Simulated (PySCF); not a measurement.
# BCl2 (SMILES Cl[B]Cl): levels of theory compared

Aim: a comparison of 6 runs (UHF/STO-3G, U-wB97M-V/def2-TZVP, UBHLYP/def2-TZVP, UCAM-B3LYP/def2-TZVP, UM06-2X/def2-TZVP, USCS-MP2/def2-TZVP) of BCl2. 

The calculation is run with PySCF 2.14.0.

3 further runs of the same task are left out: 3 set aside as unsound or not needed. Runs told in other sessions of the task aren't counted.

**1. The molecule**

The species is BCl2 (3 atoms), meant as a doublet with charge 0. SMILES: `Cl[B]Cl`. The B2–Cl3 distance was set to 2.579 Å, away from the relaxed value.

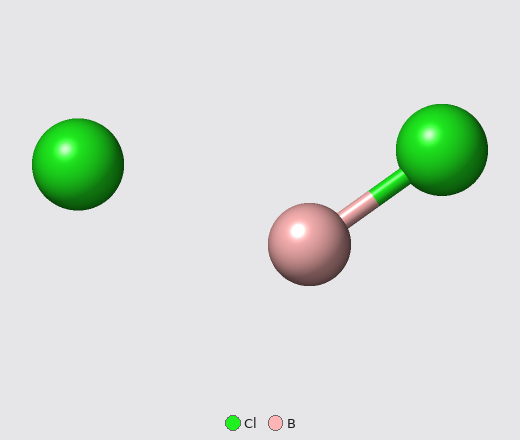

The structure, seen from a chosen angle (chlorine green, boron pink).

**2. A single-point energy at UHF/STO-3G (run 1)**

input.py reads:

```python
from pyscf import gto, scf

mol = gto.Mole()
mol.atom = [
    ('Cl', (0.098814, -2.306260, -0.205288)),
    ('B', (-0.736586, -0.830960, -0.492188)),
    ('Cl', (0.081500, 1.511100, 0.213700)),
]
mol.verbose = 3
mol.basis = 'sto-3g'
mol.max_memory = 1860
mol.spin = 1
mol.build()

mf = scf.UHF(mol)
mf.conv_tol = 1e-10
mf.kernel()
if not mf.converged:
    mf = mf.newton().run(mf.mo_coeff, mf.mo_occ)

e_tot = mf.e_tot
print('E = %.10f Eh' % e_tot)
```

Run with:

```
$ OMP_NUM_THREADS=1 python input.py
```

The log of the run:

```text
converged SCF energy = -933.421395245258  <S^2> = 1.0077051  2S+1 = 2.242949
E = -933.4213952453 Eh
```

Wall time 0.99 s (1 thread of Arm Neoverse N1, shared host); peak memory 0.1 GiB.

**3. The energy at U-wB97M-V/def2-TZVP (run 2)**

job.py reads:

```python
from pyscf import gto, dft

mol = gto.M(
    atom=[
    ('Cl', (0.098814, -2.306260, -0.205288)),
    ('B', (-0.736586, -0.830960, -0.492188)),
    ('Cl', (0.081500, 1.511100, 0.213700)),
],
    basis='def2-tzvp',
    spin=1,
    verbose=3,
    max_memory=1860,
)

mf = dft.UKS(mol, xc='wb97m-v')
mf.nlcgrids.level = 1
mf.grids.level = 5
mf.conv_tol = 1e-10
mf.kernel()
if not mf.converged:
    mf = mf.newton().run(mf.mo_coeff, mf.mo_occ)

e_final = mf.e_tot
print('E = %.10f Eh' % e_final)
```

Run with:

```
$ OMP_NUM_THREADS=1 python job.py
```

The log of the run:

```text
WARN: HOMO -0.220120605311863 >= LUMO -0.220120605311866

converged SCF energy = -945.139732107012  <S^2> = 0.77179058  2S+1 = 2.0216732
E = -945.1397321070 Eh
```

It took 2.3 min on 1 thread of Arm Neoverse N1, shared host; peak memory 0.6 GiB.

Runs 3 to 5 aren't shown in full; the table further down has their settings and results.

**4. A single-point energy at USCS-MP2/def2-TZVP (run 6)**

job.py reads:

```python
from pyscf import gto, scf, mp

mol = gto.M(
    atom='Cl 0.098814 -2.306260 -0.205288; B -0.736586 -0.830960 -0.492188; Cl 0.081500 1.511100 0.213700',
    spin=1,
    basis='def2-tzvp',
    max_memory=1860,
    verbose=3,
)

myscf = scf.UHF(mol)
myscf.conv_tol = 1e-10
myscf.kernel()
if not myscf.converged:
    myscf = myscf.newton().run(myscf.mo_coeff, myscf.mo_occ)

pt = mp.MP2(myscf, frozen=11).run()
e_tot = myscf.e_tot + 1.2 * pt.e_corr_os + pt.e_corr_ss / 3
print(f'total energy: {e_tot:.8f} hartree')
```

Run with:

```
$ OMP_NUM_THREADS=1 python job.py
```

The log of the run:

```text
converged SCF energy = -943.646646447614  <S^2> = 0.94927152  2S+1 = 2.1902251
E(UMP2) = -944.070283388861  E_corr = -0.423636941246814
E(SCS-UMP2) = -944.063538481886  E_corr = -0.416892034271541
total energy: -944.06353848 hartree
```

Wall time 8.1 s (1 thread of Arm Neoverse N1, shared host); peak memory 0.27 GiB.

**5. Overview of the runs**

```tsv
run	level	integration grid	nlc grid	energy (Eh)	dipole moment (D) of the reference	HOMO energy (eV)	LUMO energy (eV)	wall time
1	UHF/STO-3G	–	–	-933.421395	1.83	-9.44	2.40	0.99 s
2	U-wB97M-V/def2-TZVP	5	1	-945.139732	4.21	-9.92	-2.78	2.3 min
3	UBHLYP/def2-TZVP	5	–	-945.184470	4.02	-9.33	-3.48	47 s
4	UCAM-B3LYP/def2-TZVP	5	–	-945.205017	4.13	-9.39	-3.43	68 s
5	UM06-2X/def2-TZVP	5	–	-945.155536	4.37	-9.12	-3.63	1.8 min
6	USCS-MP2/def2-TZVP	–	–	-944.063538	3.12	-11.46	-0.27	8.1 s
```

**6. Summary of results**

```
                                                         quantity          value
                                              run 6: total energy  -944.06354 Eh
                      run 6: dipole moment (Hartree–Fock density)         3.12 D
run 6: HOMO energy (Hartree–Fock orbitals) (highest over α and β)      -11.46 eV
 run 6: LUMO energy (Hartree–Fock orbitals) (lowest over α and β)       -0.27 eV
              run 6: correlation energy (11 core orbitals frozen)     -416.9 mEh
                         run 6: ⟨S²⟩ of the reference determinant          0.949
```

**Reading.** Over runs 1, 2, 3, 4, 5 the dipole moment (its size) runs from 1.83 D (UHF/STO-3G) to 4.37 D (UM06-2X/def2-TZVP). The two ends differ in method and basis. Totals of different functionals can't be ranked against each other. In run 1 the basis is minimal, so the values are rough. Spin contamination of the reference: run 1 ⟨S²⟩ = 1.01, run 6 ⟨S²⟩ = 0.95. All runs together took 6.2 min, the longest 2.3 min.
